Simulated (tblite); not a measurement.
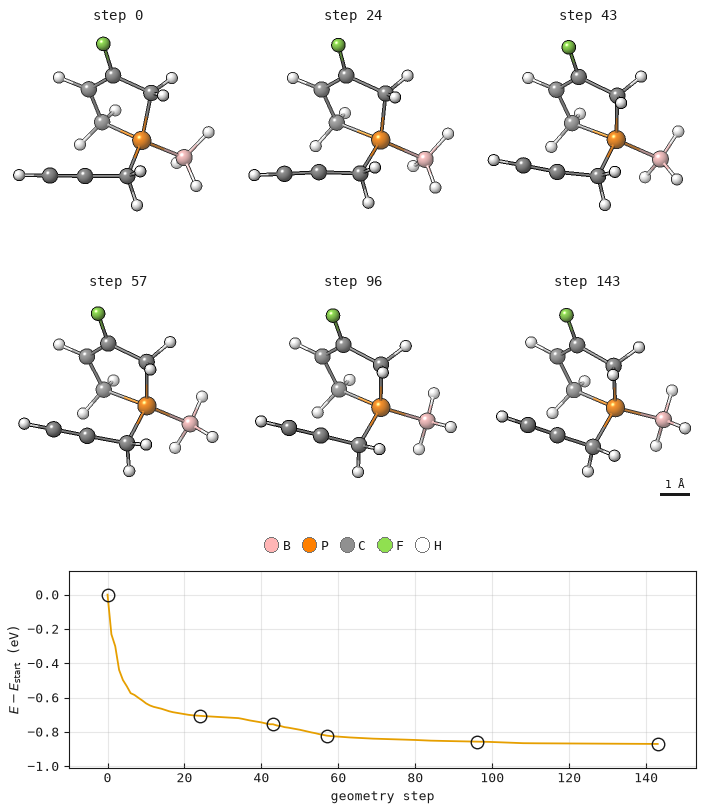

Frames of a relaxation of C7H11BFP, marked on the history of the run. The picture is a ball-and-stick view, seen at a tilt.

All numbers below come from tblite 0.8.0, GFN2-xTB geometry optimisation, gas phase. 

**Describe the path.**

An H atom moves most after the best rigid fit: 1.31 Å. Largest moves by element: H 1.31 Å, C 0.83 Å, B 0.35 Å, F 0.30 Å, P 0.20 Å. Among the contacts that change: C–F 1.406 → 1.346 Å, C–P 1.809 → 1.855 Å, C–C 1.452 → 1.494 Å, B–P 1.875 → 1.915 Å. Bond angles that change, for instance: C–P–C 114.1° → 102.5°, C–P–C 113.0° → 102.2°, P–B–H 113.7° → 104.9°. Groups turn about B–P by about 50°, C–P by about 40°. Over 143 geometry steps the energy falls by 0.870 eV. Cost: 1.1 s on 1 thread of Arm Neoverse V2, with other jobs on the host. From step 0 to 24: an H atom moves most (0.29 Å), energy −0.707 eV. From step 24 to 43: an H atom moves most (0.54 Å), energy −0.049 eV. From step 43 to 57: an H atom moves most (0.35 Å), energy −0.066 eV. From step 57 to 96: an H atom moves most (0.42 Å), energy −0.034 eV. From step 96 to 143: an H atom moves most (0.42 Å), energy −0.014 eV.

| step | E − E(0), eV |
| --- | --- |
| 0 | 0.0000 |
| 1 | -0.2310 |
| 2 | -0.3009 |
| 3 | -0.4388 |
| 4 | -0.4979 |
| 5 | -0.5339 |
| 6 | -0.5743 |
| 7 | -0.5850 |
| 8 | -0.6013 |
| 9 | -0.6165 |
| 10 | -0.6338 |
| 17 | -0.6853 |
| 24 | -0.7066 |
| 31 | -0.7154 |
| 38 | -0.7372 |
| 45 | -0.7661 |
| 52 | -0.7983 |
| 59 | -0.8263 |
| 66 | -0.8360 |
| 73 | -0.8425 |
| 80 | -0.8474 |
| 87 | -0.8529 |
| 94 | -0.8557 |
| 101 | -0.8602 |
| 108 | -0.8660 |
| 115 | -0.8671 |
| 122 | -0.8679 |
| 129 | -0.8696 |
| 136 | -0.8702 |
| 143 | -0.8705 |
